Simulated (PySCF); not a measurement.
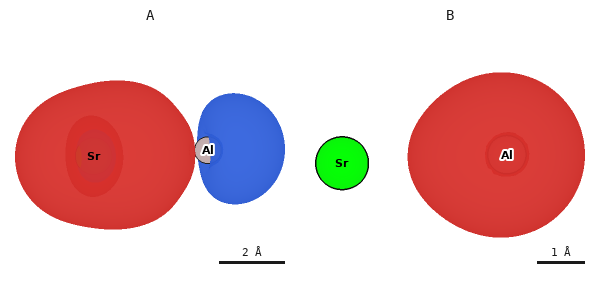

Figure 1: SrAl (charge +1). Two frontier orbitals, each drawn at the value that holds 80 % of its norm (red and blue are the two phases), in no order; of a degenerate pair one member is drawn.

Core potentials replace the inner electrons of Sr.

All numbers below come from PySCF, PBE0/def2-SVP, non-relativistic Hamiltonian with scalar-relativistic core potentials where named, at a bond length of 3.643 Å.

> Name the orbitals and rank them from lowest to highest energy.

Orbital B: σ, occupied, −12.95 eV; mainly on Al (95 %).
Orbital A: σ, occupied, −8.39 eV; shared between the atoms (Sr 55 %, Al 45 %).
